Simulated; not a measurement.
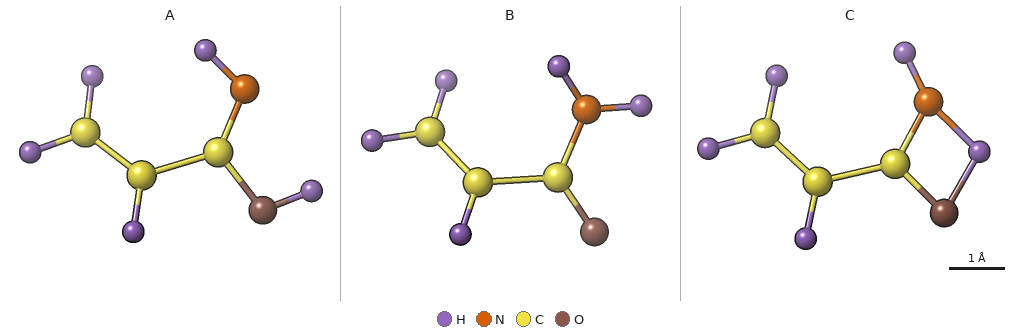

Three geometries of C₃H₅NO: a saddle point and the two minima that it joins, in shuffled order. Style: ball-and-stick. Shown face on. Sticks join atoms that are closer than about 1.2 times the sum of their covalent radii (a little more with hydrogen).

Stationary points at PBE0-D4/def2-TZVP, single-point energies with CAM-B3LYP-D4 (def2-TZVPP where no basis is named). The energies are electronic, without zero-point or thermal terms, and both ends are the minima reached downhill from the saddle, with any fragments still in contact.

Question: Identify the saddle point and describe the reaction.

Answer: Frame C is the saddle point. From B over the saddle to A, a bond forms: H–O (2.47 → 1.31 → 0.97 Å). A bond breaks: H–N (1.01 → 1.32 → 2.25 Å). The saddle has one imaginary mode, 1924i cm⁻¹. With CAM-B3LYP-D4 the barrier is 2.01 eV from B and 1.47 eV from A, and A lies 0.54 eV above B.

Time and hardware: 6 timed runs behind this (inputs of 10 atoms) needed 2 to 99 s of wall time each (median 50 s), on 4 threads of Arm Neoverse V1. The hosts were shared with other jobs. The program was a development build.
